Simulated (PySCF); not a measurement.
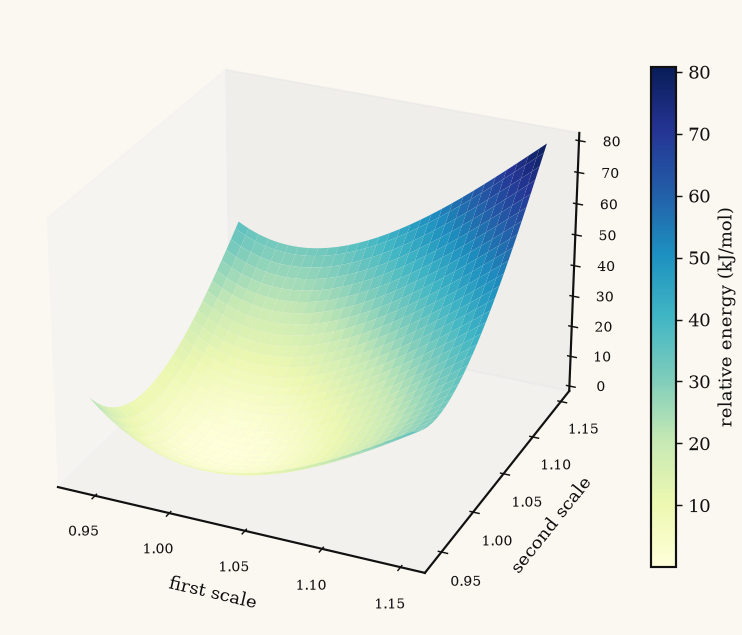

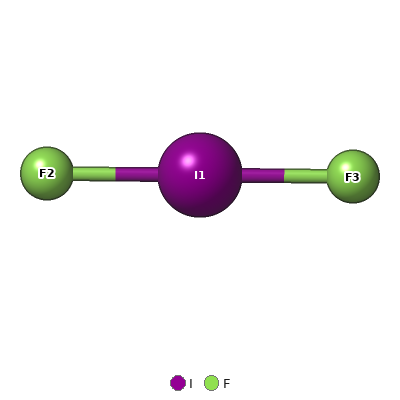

Energy landscape of IF₂⁻, singlet, rigid, from a minimum of the shape that electron-pair counting expects: bond 1-2 scaled first, bond 1-3 second (atom 1 is the central atom; scales multiply the bond lengths of the minimum). PBE0/def2-TZVPD (ECP), PySCF 2.14.0, restricted determinant, no spin-orbit coupling; energies count from the minimum, which needn't lie on the grid. The map is drawn from 6 × 6 computed points, interpolated.

**How does the best value of the first coordinate follow the second?**

It shrinks from 1.013 to 0.978 as the second goes from 0.94 to 1.15 (from a spline through the points).

**Give the energies on the grid.**

In kJ/mol; across: first scale, down: second scale.
```
      0.94  0.97  1.00  1.04  1.09  1.15
0.94    25    15    11    12    20    37
0.97    15     6     2     5    15    32
1.00    11     2     0     3    14    33
1.04    12     5     3     8    21    41
1.09    20    15    14    21    35    57
1.15    37    32    33    41    57    81
```

Time and hardware: one of the runs behind this, made with PySCF (3 atoms in its input), took 44 s on 4 threads (processor not recorded).
